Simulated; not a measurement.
CH$_{4}$BrGe (doublet)

The calculation's input:

```
basis:
  gaussian:
    orbitals: def2-TZVPD
crystal:
  periodic: [false, false, false]
  atoms:
    - {symbol: C, position_ang: [-2.508508, 0.492724, 0.219447]}
    - {symbol: Br, position_ang: [0.894889, 0.981817, -0.210371]}
    - {symbol: Ge, position_ang: [-0.893421, -0.527419, 0.043589]}
    - {symbol: H, position_ang: [-3.072711, 0.826119, -0.657180]}
    - {symbol: H, position_ang: [-2.836162, 0.882035, 1.188483]}
    - {symbol: H, position_ang: [-0.898888, -1.399162, -1.222934]}
    - {symbol: H, position_ang: [-0.586012, -1.341873, 1.310985]}
total_charge: 0
hamiltonian:
  xc: {name: PBE0}
output: {forces: true, orbitals: {seedname: orbitals}}
magnetization:
  spin_polarized: true
  initial_magnetization: 1
```

Launched as:

```sh
dft run input.yaml --threads 2 --pin off --max-ram 4350MiB --events-out events.jsonl --progress --plain --runs-dir runs
```

Geometry: B3LYP-D3(BJ)/def2-SVP.

Theory: isolated molecule in a Gaussian basis; Kohn-Sham density functional theory, functional PBE0.

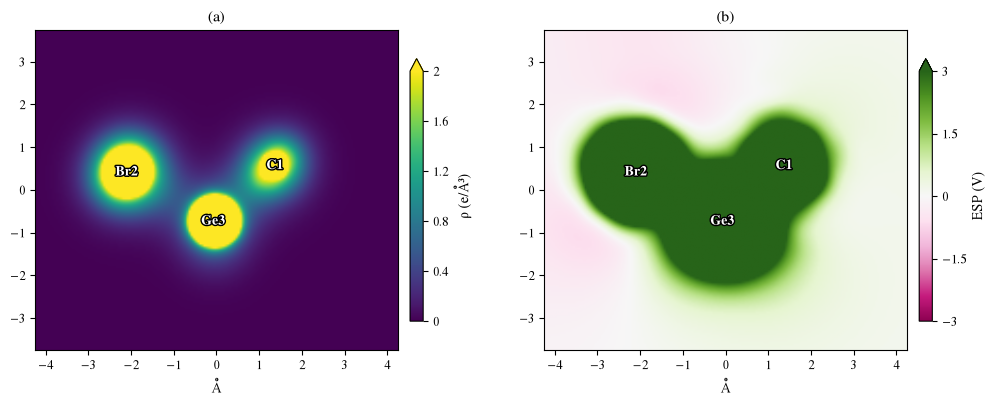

Figure 1. (a) total electron density; (b) molecular electrostatic potential on the plane of atoms C1, Ge3 and Br2.

Q: Read the bonding off the picture.

A: Atoms in the plane: C, Br and Ge. C–Ge (1.92 Å): ρ is about 0.92 e/Å³ halfway. Ge–Br (2.35 Å): the density is about 0.64 e/Å³ at the midpoint, with its minimum of 0.57 e/Å³ about 1.0 Å from Ge. In this plane, outside the dense part of the molecule, the potential is most negative (−0.6 V) near Br2.

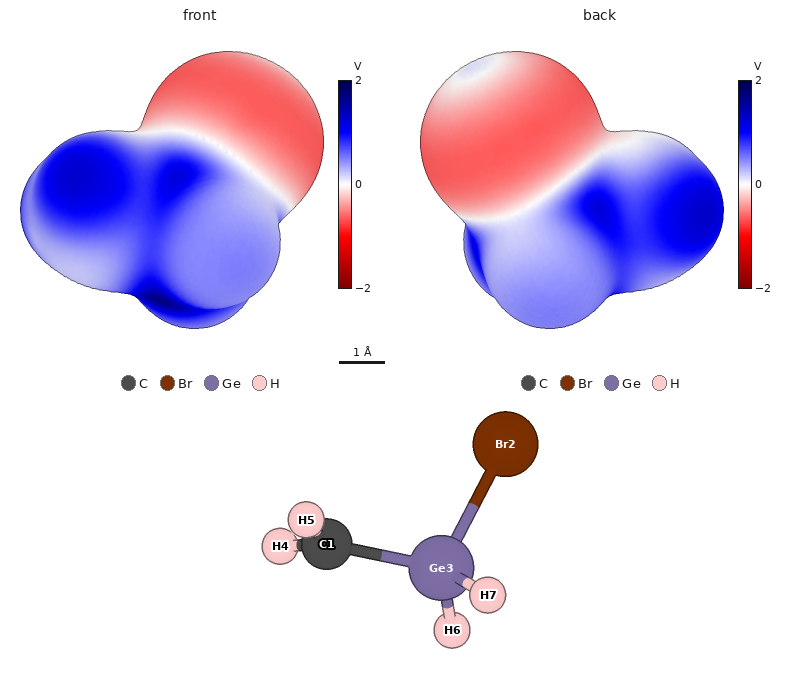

Figure 2. The molecular electrostatic potential painted on the density surface at 0.002 e/bohr³, seen from the front and from behind; red is negative and blue positive. The bare structure is drawn below in the same view.

Q: Where is the surface potential most negative and most positive?

A: The most negative region (about −0.6 V) lies over Br2, the most positive (about +1.6 V) over Ge3.

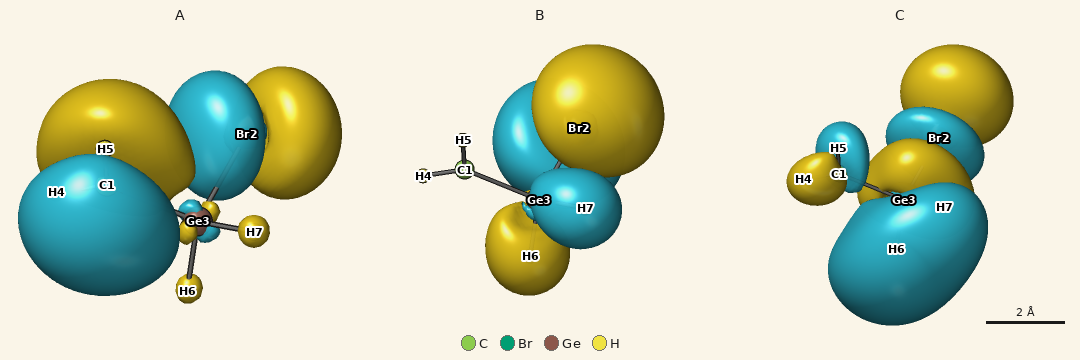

Figure 3. Three frontier orbitals at ±0.06 Å⁻³ᐟ² (yellow and cyan are the two phases), in no order.

Q: Which picture is the HOMO−1, the HOMO and the LUMO? All are α orbitals.

A: B is the HOMO−1 (α) (−8.12 eV). By Hirshfeld shares it lies mainly on Br2 (about 85 %) and Ge3 (about 10 %); largely a lone pair of Br2. A is the HOMO (α) (−7.41 eV). Its weight (Hirshfeld) is mainly on C1 (about 60 %), Br2 (about 20 %) and Ge3 (about 10 %). C is the LUMO (α) (−0.49 eV). It lies mainly on Ge3 (about 45 %), Br2 (about 30 %), H7 (about 10 %), H6 (about 10 %) and C1 (about 5 %).

Q: What is the gap between the highest occupied and lowest empty α orbitals?

A: 6.92 eV between the orbital energies.

Timing: the run behind this (7 atoms in its input) needed 11 s on 2 threads of Arm Neoverse V1. The host was shared, so the time is rough. The program was a development build.
